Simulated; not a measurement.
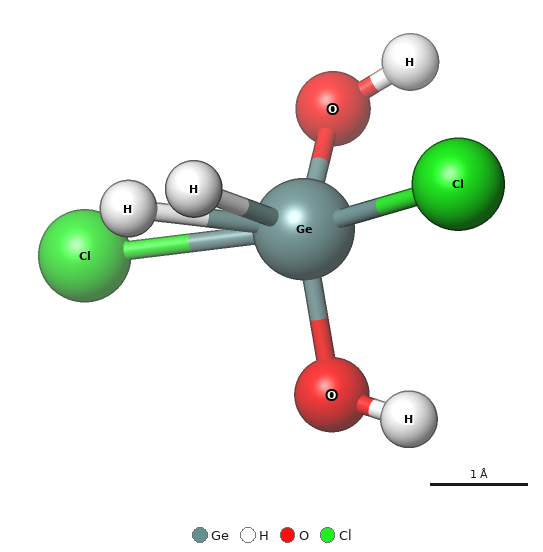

**Figure 1.** The structure as given in the input (ball-and-stick view, seen at a tilt). Sticks mark near contacts. Bond lengths as drawn: Cl–Ge 2.23 to 2.46 Å, Ge–H 1.77 to 1.94 Å, Ge–O 1.76 Å and H–O 0.97 Å.

**GeH4Cl2O2: molecular dynamics (part 1 of 3)**

System: GeH4Cl2O2.
Method: RKS B3LYP/def2-SVP.

It belongs to a series of runs on one base structure; here: dynamics from the highest image of the converged band.

## Input
```yaml
crystal:
  periodic: [false, false, false]
  atoms:
    - { symbol: Ge, position_ang: [0.181918, 0.287906, 0.036562] }
    - { symbol: H, position_ang: [0.147947, -0.163326, 1.745173] }
    - { symbol: O, position_ang: [1.639099, -0.150695, -0.851744] }
    - { symbol: H, position_ang: [1.486009, -0.994845, -1.307081] }
    - { symbol: O, position_ang: [-0.948789, 1.545311, -0.458871] }
    - { symbol: H, position_ang: [-1.747694, 1.124349, -0.816551] }
    - { symbol: Cl, position_ang: [-1.064697, -1.531479, -0.314895] }
    - { symbol: Cl, position_ang: [1.471055, 1.966018, 1.287163] }
    - { symbol: H, position_ang: [0.682251, 0.621163, 1.881242] }
basis:
  gaussian: { orbitals: def2-SVP }
hamiltonian:
  xc: b3lyp
md:
  timestep: 0.5
  n_steps: 200
  ensemble: nve
  temperature: 300.0
  initial_velocities: maxwell_boltzmann
  seed: 11483
```

Run on 4 threads of AMD EPYC (Zen 3), 24 GiB of memory available, shared host.

Launched with:
```bash
dft run input.yaml --threads 4 --pin off --max-ram 5120MiB --backend cpu --events-out ev --progress --plain --runs-dir out
```

## Output
```
Engine: dft, x86_64-unknown-linux-gnu
Functional definition: B3LYP
  parameter a0 = 0.2
  parameter ax = 0.72
  parameter ac = 0.81
  exchange = (1 - a0 - ax)*slater_x + ax*b88_x + a0*exact_x
  correlation = (1 - ac)*vwn_rpa_c + ac*lyp_c
1177 factors; integrals over basis functions are off by at most 3.2e-4 eV
mean field evaluation 1: about -85698.2213 eV, gradient 7.3e1 eV
mean field evaluation 2: about -85664.2287 eV, gradient 1.5e2 eV
mean field evaluation 4: about -85707.2481 eV, gradient 5.9e0 eV
mean field evaluation 8: about -85707.3432 eV, gradient 4.1e-1 eV
mean field evaluation 16: about -85707.3436 eV, gradient 3.6e-5 eV
mean field -85707.34356525 eV, -3149.6867814991 hartree, gradient 3.7e-5 eV, S^2 0.000000; 0 other end points of the search recorded, 0 dependent functions left out
the calculation of the forces begins
reference -85707.34379646 eV, -3149.6867899956 hartree; 43, 43 occupied and 73, 73 virtual orbitals, 1177 factors
md step     0: t =     0.00 fs  T =   300.0 K  F+E_penalty+E_count = -85707.34356525 eV  E_kin = 0.271446 eV  conserved = -85707.07211926 eV  (29 SCF iters)
these checks for a lower state are left out or cut short: starts, cluster_reference, orbital_swaps, neighbouring_geometries, increment
1177 factors; integrals over basis functions are off by at most 3.2e-4 eV
mean field -85707.33770454 eV, -3149.6865661218 hartree, gradient 7.3e-5 eV, S^2 0.000000; 0 other end points of the search recorded, 0 dependent functions left out
the calculation of the forces begins
reference -85707.33793554 eV, -3149.6865746110 hartree; 43, 43 occupied and 73, 73 virtual orbitals, 1177 factors
md step     1: t =     0.50 fs  T =   293.6 K  F+E_penalty+E_count = -85707.33770454 eV  E_kin = 0.265699 eV  conserved = -85707.07200587 eV  (29 SCF iters)
[... from here on the SCF iterations and repeated set-up lines of each step are left out, up to the last step ...]
md step     2: t =     1.00 fs  T =   276.7 K  F+E_penalty+E_count = -85707.32201523 eV  E_kin = 0.250360 eV  conserved = -85707.07165554 eV  (29 SCF iters)
md step     3: t =     1.50 fs  T =   255.0 K  F+E_penalty+E_count = -85707.30197064 eV  E_kin = 0.230746 eV  conserved = -85707.07122478 eV  (29 SCF iters)
md step     4: t =     2.00 fs  T =   235.7 K  F+E_penalty+E_count = -85707.28418760 eV  E_kin = 0.213241 eV  conserved = -85707.07094691 eV  (29 SCF iters)
md step     5: t =     2.50 fs  T =   223.2 K  F+E_penalty+E_count = -85707.27292244 eV  E_kin = 0.201958 eV  conserved = -85707.07096423 eV  (29 SCF iters)
md step     6: t =     3.00 fs  T =   217.4 K  F+E_penalty+E_count = -85707.26795322 eV  E_kin = 0.196740 eV  conserved = -85707.07121290 eV  (28 SCF iters)
md step     7: t =     3.50 fs  T =   214.4 K  F+E_penalty+E_count = -85707.26549655 eV  E_kin = 0.194010 eV  conserved = -85707.07148704 eV  (29 SCF iters)
md step     8: t =     4.00 fs  T =   209.6 K  F+E_penalty+E_count = -85707.26126388 eV  E_kin = 0.189657 eV  conserved = -85707.07160695 eV  (29 SCF iters)
md step     9: t =     4.50 fs  T =   200.8 K  F+E_penalty+E_count = -85707.25322265 eV  E_kin = 0.181699 eV  conserved = -85707.07152323 eV  (29 SCF iters)
md step    10: t =     5.00 fs  T =   189.2 K  F+E_penalty+E_count = -85707.24245785 eV  E_kin = 0.171155 eV  conserved = -85707.07130269 eV  (29 SCF iters)
md step    11: t =     5.50 fs  T =   178.1 K  F+E_penalty+E_count = -85707.23224889 eV  E_kin = 0.161192 eV  conserved = -85707.07105643 eV  (29 SCF iters)
md step    12: t =     6.00 fs  T =   171.8 K  F+E_penalty+E_count = -85707.22636960 eV  E_kin = 0.155484 eV  conserved = -85707.07088532 eV  (26 SCF iters)
md step    13: t =     6.50 fs  T =   173.1 K  F+E_penalty+E_count = -85707.22748149 eV  E_kin = 0.156625 eV  conserved = -85707.07085611 eV  (26 SCF iters)
md step    14: t =     7.00 fs  T =   182.4 K  F+E_penalty+E_count = -85707.23605034 eV  E_kin = 0.165057 eV  conserved = -85707.07099350 eV  (25 SCF iters)
md step    15: t =     7.50 fs  T =   197.5 K  F+E_penalty+E_count = -85707.24993973 eV  E_kin = 0.178660 eV  conserved = -85707.07127925 eV  (29 SCF iters)
md step    16: t =     8.00 fs  T =   213.4 K  F+E_penalty+E_count = -85707.26474237 eV  E_kin = 0.193096 eV  conserved = -85707.07164665 eV  (29 SCF iters)
md step    17: t =     8.50 fs  T =   224.3 K  F+E_penalty+E_count = -85707.27490024 eV  E_kin = 0.202920 eV  conserved = -85707.07198066 eV  (29 SCF iters)
md step    18: t =     9.00 fs  T =   224.8 K  F+E_penalty+E_count = -85707.27554275 eV  E_kin = 0.203399 eV  conserved = -85707.07214367 eV  (29 SCF iters)
md step    19: t =     9.50 fs  T =   212.8 K  F+E_penalty+E_count = -85707.26461447 eV  E_kin = 0.192583 eV  conserved = -85707.07203193 eV  (28 SCF iters)
md step    20: t =    10.00 fs  T =   190.9 K  F+E_penalty+E_count = -85707.24437003 eV  E_kin = 0.172715 eV  conserved = -85707.07165470 eV  (30 SCF iters)
md step    21: t =    10.50 fs  T =   165.7 K  F+E_penalty+E_count = -85707.22107439 eV  E_kin = 0.149903 eV  conserved = -85707.07117162 eV  (28 SCF iters)
md step    22: t =    11.00 fs  T =   145.5 K  F+E_penalty+E_count = -85707.20246485 eV  E_kin = 0.131647 eV  conserved = -85707.07081814 eV  (28 SCF iters)
md step    23: t =    11.50 fs  T =   136.4 K  F+E_penalty+E_count = -85707.19415733 eV  E_kin = 0.123404 eV  conserved = -85707.07075284 eV  (26 SCF iters)
md step    24: t =    12.00 fs  T =   139.6 K  F+E_penalty+E_count = -85707.19724630 eV  E_kin = 0.126284 eV  conserved = -85707.07096267 eV  (28 SCF iters)
md step    25: t =    12.50 fs  T =   151.6 K  F+E_penalty+E_count = -85707.20848592 eV  E_kin = 0.137182 eV  conserved = -85707.07130430 eV  (28 SCF iters)
md step    26: t =    13.00 fs  T =   166.8 K  F+E_penalty+E_count = -85707.22248813 eV  E_kin = 0.150879 eV  conserved = -85707.07160902 eV  (29 SCF iters)
md step    27: t =    13.50 fs  T =   179.7 K  F+E_penalty+E_count = -85707.23434446 eV  E_kin = 0.162578 eV  conserved = -85707.07176617 eV  (29 SCF iters)
md step    28: t =    14.00 fs  T =   187.5 K  F+E_penalty+E_count = -85707.24137765 eV  E_kin = 0.169625 eV  conserved = -85707.07175239 eV  (29 SCF iters)
md step    29: t =    14.50 fs  T =   190.0 K  F+E_penalty+E_count = -85707.24353518 eV  E_kin = 0.171915 eV  conserved = -85707.07161970 eV  (29 SCF iters)
md step    30: t =    15.00 fs  T =   189.2 K  F+E_penalty+E_count = -85707.24260816 eV  E_kin = 0.171150 eV  conserved = -85707.07145827 eV  (29 SCF iters)
md step    31: t =    15.50 fs  T =   187.3 K  F+E_penalty+E_count = -85707.24085491 eV  E_kin = 0.169501 eV  conserved = -85707.07135343 eV  (29 SCF iters)
md step    32: t =    16.00 fs  T =   186.0 K  F+E_penalty+E_count = -85707.23968787 eV  E_kin = 0.168333 eV  conserved = -85707.07135443 eV  (29 SCF iters)
md step    33: t =    16.50 fs  T =   185.1 K  F+E_penalty+E_count = -85707.23892306 eV  E_kin = 0.167464 eV  conserved = -85707.07145898 eV  (29 SCF iters)
md step    34: t =    17.00 fs  T =   182.6 K  F+E_penalty+E_count = -85707.23686274 eV  E_kin = 0.165257 eV  conserved = -85707.07160582 eV  (29 SCF iters)
md step    35: t =    17.50 fs  T =   176.4 K  F+E_penalty+E_count = -85707.23128156 eV  E_kin = 0.159593 eV  conserved = -85707.07168873 eV  (29 SCF iters)
md step    36: t =    18.00 fs  T =   165.2 K  F+E_penalty+E_count = -85707.22108168 eV  E_kin = 0.149485 eV  conserved = -85707.07159641 eV  (29 SCF iters)
md step    37: t =    18.50 fs  T =   151.0 K  F+E_penalty+E_count = -85707.20793841 eV  E_kin = 0.136648 eV  conserved = -85707.07129004 eV  (29 SCF iters)
md step    38: t =    19.00 fs  T =   139.1 K  F+E_penalty+E_count = -85707.19677343 eV  E_kin = 0.125901 eV  conserved = -85707.07087271 eV  (29 SCF iters)
md step    39: t =    19.50 fs  T =   136.5 K  F+E_penalty+E_count = -85707.19406913 eV  E_kin = 0.123496 eV  conserved = -85707.07057293 eV  (29 SCF iters)
md step    40: t =    20.00 fs  T =   147.9 K  F+E_penalty+E_count = -85707.20440498 eV  E_kin = 0.133809 eV  conserved = -85707.07059582 eV  (29 SCF iters)
md step    41: t =    20.50 fs  T =   172.9 K  F+E_penalty+E_count = -85707.22743366 eV  E_kin = 0.156473 eV  conserved = -85707.07096017 eV  (31 SCF iters)
md step    42: t =    21.00 fs  T =   205.7 K  F+E_penalty+E_count = -85707.25762073 eV  E_kin = 0.186121 eV  conserved = -85707.07149930 eV  (29 SCF iters)
md step    43: t =    21.50 fs  T =   237.3 K  F+E_penalty+E_count = -85707.28675855 eV  E_kin = 0.214743 eV  conserved = -85707.07201594 eV  (29 SCF iters)
md step    44: t =    22.00 fs  T =   259.4 K  F+E_penalty+E_count = -85707.30707275 eV  E_kin = 0.234670 eV  conserved = -85707.07240281 eV  (29 SCF iters)
md step    45: t =    22.50 fs  T =   265.8 K  F+E_penalty+E_count = -85707.31313961 eV  E_kin = 0.240531 eV  conserved = -85707.07260905 eV  (29 SCF iters)
md step    46: t =    23.00 fs  T =   254.7 K  F+E_penalty+E_count = -85707.30295980 eV  E_kin = 0.230438 eV  conserved = -85707.07252203 eV  (29 SCF iters)
md step    47: t =    23.50 fs  T =   229.6 K  F+E_penalty+E_count = -85707.27968384 eV  E_kin = 0.207728 eV  conserved = -85707.07195624 eV  (29 SCF iters)
md step    48: t =    24.00 fs  T =   202.2 K  F+E_penalty+E_count = -85707.25387495 eV  E_kin = 0.182959 eV  conserved = -85707.07091584 eV  (29 SCF iters)
md step    49: t =    24.50 fs  T =   190.7 K  F+E_penalty+E_count = -85707.24249658 eV  E_kin = 0.172545 eV  conserved = -85707.06995149 eV  (29 SCF iters)
md step    50: t =    25.00 fs  T =   210.3 K  F+E_penalty+E_count = -85707.26021093 eV  E_kin = 0.190280 eV  conserved = -85707.06993058 eV  (29 SCF iters)
md step    51: t =    25.50 fs  T =   260.9 K  F+E_penalty+E_count = -85707.30710657 eV  E_kin = 0.236050 eV  conserved = -85707.07105693 eV  (29 SCF iters)
md step    52: t =    26.00 fs  T =   324.5 K  F+E_penalty+E_count = -85707.36613614 eV  E_kin = 0.293625 eV  conserved = -85707.07251069 eV  (30 SCF iters)
md step    53: t =    26.50 fs  T =   377.6 K  F+E_penalty+E_count = -85707.41493725 eV  E_kin = 0.341615 eV  conserved = -85707.07332178 eV  (29 SCF iters)
md step    54: t =    27.00 fs  T =   405.7 K  F+E_penalty+E_count = -85707.44025624 eV  E_kin = 0.367086 eV  conserved = -85707.07316995 eV  (29 SCF iters)
md step    55: t =    27.50 fs  T =   410.1 K  F+E_penalty+E_count = -85707.44341591 eV  E_kin = 0.371084 eV  conserved = -85707.07233196 eV  (29 SCF iters)
md step    56: t =    28.00 fs  T =   403.7 K  F+E_penalty+E_count = -85707.43661554 eV  E_kin = 0.365300 eV  conserved = -85707.07131506 eV  (29 SCF iters)
md step    57: t =    28.50 fs  T =   403.0 K  F+E_penalty+E_count = -85707.43525019 eV  E_kin = 0.364679 eV  conserved = -85707.07057121 eV  (29 SCF iters)
md step    58: t =    29.00 fs  T =   420.6 K  F+E_penalty+E_count = -85707.45084250 eV  E_kin = 0.380525 eV  conserved = -85707.07031710 eV  (29 SCF iters)
md step    59: t =    29.50 fs  T =   460.9 K  F+E_penalty+E_count = -85707.48749992 eV  E_kin = 0.416996 eV  conserved = -85707.07050417 eV  (29 SCF iters)
md step    60: t =    30.00 fs  T =   521.0 K  F+E_penalty+E_count = -85707.54240633 eV  E_kin = 0.471434 eV  conserved = -85707.07097250 eV  (28 SCF iters)
md step    61: t =    30.50 fs  T =   593.0 K  F+E_penalty+E_count = -85707.60816010 eV  E_kin = 0.536519 eV  conserved = -85707.07164111 eV  (29 SCF iters)
md step    62: t =    31.00 fs  T =   665.1 K  F+E_penalty+E_count = -85707.67427807 eV  E_kin = 0.601760 eV  conserved = -85707.07251852 eV  (29 SCF iters)
md step    63: t =    31.50 fs  T =   723.1 K  F+E_penalty+E_count = -85707.72772833 eV  E_kin = 0.654252 eV  conserved = -85707.07347609 eV  (30 SCF iters)
md step    64: t =    32.00 fs  T =   753.5 K  F+E_penalty+E_count = -85707.75572093 eV  E_kin = 0.681775 eV  conserved = -85707.07394623 eV  (29 SCF iters)
md step    65: t =    32.50 fs  T =   753.3 K  F+E_penalty+E_count = -85707.75463095 eV  E_kin = 0.681596 eV  conserved = -85707.07303482 eV  (29 SCF iters)
md step    66: t =    33.00 fs  T =   741.9 K  F+E_penalty+E_count = -85707.74198233 eV  E_kin = 0.671264 eV  conserved = -85707.07071869 eV  (30 SCF iters)
md step    67: t =    33.50 fs  T =   756.9 K  F+E_penalty+E_count = -85707.75392159 eV  E_kin = 0.684844 eV  conserved = -85707.06907757 eV  (29 SCF iters)
md step    68: t =    34.00 fs  T =   822.3 K  F+E_penalty+E_count = -85707.81428085 eV  E_kin = 0.744022 eV  conserved = -85707.07025849 eV  (29 SCF iters)
md step    69: t =    34.50 fs  T =   920.0 K  F+E_penalty+E_count = -85707.90552027 eV  E_kin = 0.832432 eV  conserved = -85707.07308877 eV  (29 SCF iters)
md step    70: t =    35.00 fs  T =  1005.8 K  F+E_penalty+E_count = -85707.98491726 eV  E_kin = 0.910098 eV  conserved = -85707.07481914 eV  (29 SCF iters)
md step    71: t =    35.50 fs  T =  1049.2 K  F+E_penalty+E_count = -85708.02386142 eV  E_kin = 0.949312 eV  conserved = -85707.07454908 eV  (29 SCF iters)
md step    72: t =    36.00 fs  T =  1050.5 K  F+E_penalty+E_count = -85708.02354140 eV  E_kin = 0.950476 eV  conserved = -85707.07306518 eV  (29 SCF iters)
md step    73: t =    36.50 fs  T =  1031.9 K  F+E_penalty+E_count = -85708.00505821 eV  E_kin = 0.933668 eV  conserved = -85707.07139025 eV  (29 SCF iters)
md step    74: t =    37.00 fs  T =  1020.8 K  F+E_penalty+E_count = -85707.99380823 eV  E_kin = 0.923597 eV  conserved = -85707.07021172 eV  (29 SCF iters)
md step    75: t =    37.50 fs  T =  1037.0 K  F+E_penalty+E_count = -85708.00812850 eV  E_kin = 0.938263 eV  conserved = -85707.06986502 eV  (29 SCF iters)
md step    76: t =    38.00 fs  T =  1086.6 K  F+E_penalty+E_count = -85708.05352379 eV  E_kin = 0.983140 eV  conserved = -85707.07038329 eV  (29 SCF iters)
md step    77: t =    38.50 fs  T =  1160.8 K  F+E_penalty+E_count = -85708.12187697 eV  E_kin = 1.050290 eV  conserved = -85707.07158686 eV  (29 SCF iters)
md step    78: t =    39.00 fs  T =  1239.1 K  F+E_penalty+E_count = -85708.19434838 eV  E_kin = 1.121186 eV  conserved = -85707.07316217 eV  (29 SCF iters)
md step    79: t =    39.50 fs  T =  1295.7 K  F+E_penalty+E_count = -85708.24692700 eV  E_kin = 1.172368 eV  conserved = -85707.07455877 eV  (28 SCF iters)
md step    80: t =    40.00 fs  T =  1309.9 K  F+E_penalty+E_count = -85708.25997462 eV  E_kin = 1.185182 eV  conserved = -85707.07479276 eV  (28 SCF iters)
md step    81: t =    40.50 fs  T =  1282.5 K  F+E_penalty+E_count = -85708.23337340 eV  E_kin = 1.160443 eV  conserved = -85707.07293038 eV  (28 SCF iters)
md step    82: t =    41.00 fs  T =  1247.0 K  F+E_penalty+E_count = -85708.19819376 eV  E_kin = 1.128340 eV  conserved = -85707.06985370 eV  (29 SCF iters)
md step    83: t =    41.50 fs  T =  1251.0 K  F+E_penalty+E_count = -85708.20062995 eV  E_kin = 1.131907 eV  conserved = -85707.06872292 eV  (29 SCF iters)
md step    84: t =    42.00 fs  T =  1311.0 K  F+E_penalty+E_count = -85708.25709731 eV  E_kin = 1.186205 eV  conserved = -85707.07089273 eV  (30 SCF iters)
md step    85: t =    42.50 fs  T =  1395.0 K  F+E_penalty+E_count = -85708.33597349 eV  E_kin = 1.262258 eV  conserved = -85707.07371543 eV  (29 SCF iters)
md step    86: t =    43.00 fs  T =  1457.6 K  F+E_penalty+E_count = -85708.39362030 eV  E_kin = 1.318901 eV  conserved = -85707.07471900 eV  (28 SCF iters)
md step    87: t =    43.50 fs  T =  1478.0 K  F+E_penalty+E_count = -85708.41132312 eV  E_kin = 1.337335 eV  conserved = -85707.07398813 eV  (29 SCF iters)
md step    88: t =    44.00 fs  T =  1464.2 K  F+E_penalty+E_count = -85708.39740269 eV  E_kin = 1.324810 eV  conserved = -85707.07259260 eV  (29 SCF iters)
md step    89: t =    44.50 fs  T =  1438.0 K  F+E_penalty+E_count = -85708.37236929 eV  E_kin = 1.301114 eV  conserved = -85707.07125516 eV  (29 SCF iters)
```

Cost: the B3LYP/def2-SVP dynamics run behind this (9 atoms in its input) needed 5.4 min (wall time) on 4 threads of AMD EPYC 7B13 (Zen 3). The machine was shared, and the program was a development build.
